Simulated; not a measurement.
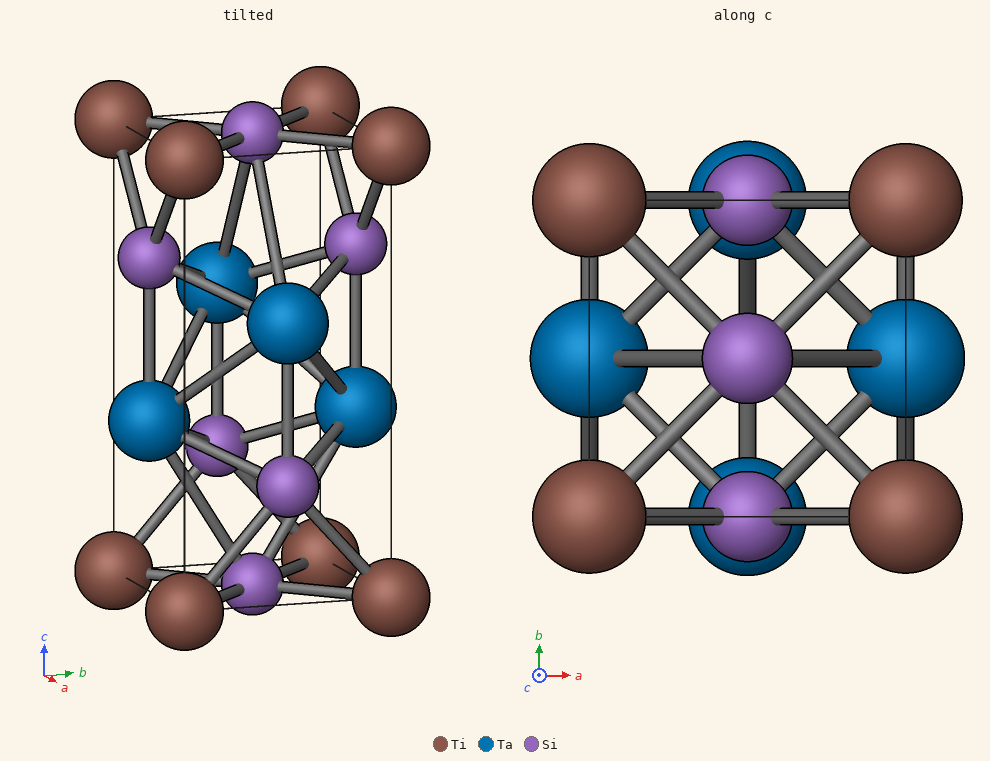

Crystal structure, ball-and-stick style, seen slightly off an axis and along the c axis. The lines enclose the conventional unit cell; boundary atoms appear with their images. Cell: a = 3.51 Å, b = 3.51 Å, c = 7.41 Å, α = 90.00°, β = 90.00°, γ = 90.00°.

It goes back to a structure type filled with these elements by a generator (whether the compound takes this form wasn't checked). Earlier steps of the study, as a rule a relaxation of our own, may have changed the cell and positions, so they can lie some per cent off the listed ones. It was run through an electronic-structure code as a DFT input.

Question: What structure is drawn here?

Answer: Its composition is Ta2TiSi3. The symmetry is that of P-4m2 (No. 115), on a primitive tetragonal lattice. Counting shared atoms by their share gives 2 Ta, 1 Ti, 3 Si, or 6 atoms.

Theory: DFT PBE, scalar-relativistic, plane waves, PAW. Numerical settings: plane waves up to 420 eV, 10×10×6 k-points, Gaussian smearing of 0.1 eV, no spin polarisation.

Question: What is the band gap, if any?

Answer: A metal: bands cross the Fermi level.

Question: How are the electrons shared out in a Bader analysis?

Answer: Ta +0.82 e; Ti +1.09 e; Si -1.08 to -0.57 e.

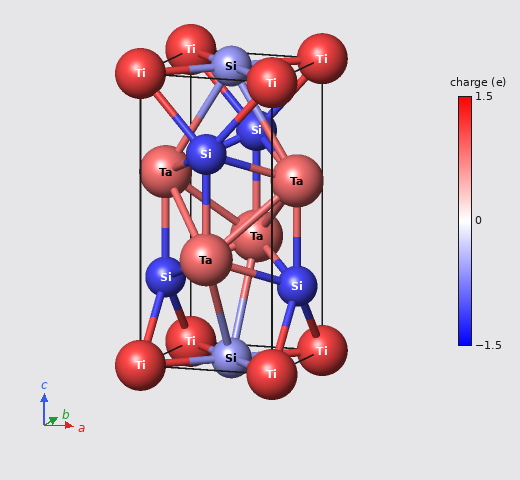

The atoms coloured by those charges. The run's cell of 6 atoms is drawn.

Question: Is this an equilibrium geometry for the method given?

Answer: Yes. All forces vanish to within 0.01 eV/Å. The pressure is 0.0 GPa, close to zero.

Run time: the PBE single point behind this (6 atoms in its input) took 2.6 min (wall time) on one thread of Arm Neoverse V1, with a peak memory of 0.59 GiB. The command was `dft run input.yaml --threads 1 --pin off --max-ram 2560MiB --backend cpu --events-out ev --progress --plain --runs-dir out`. The host was shared, and the program was a development build.
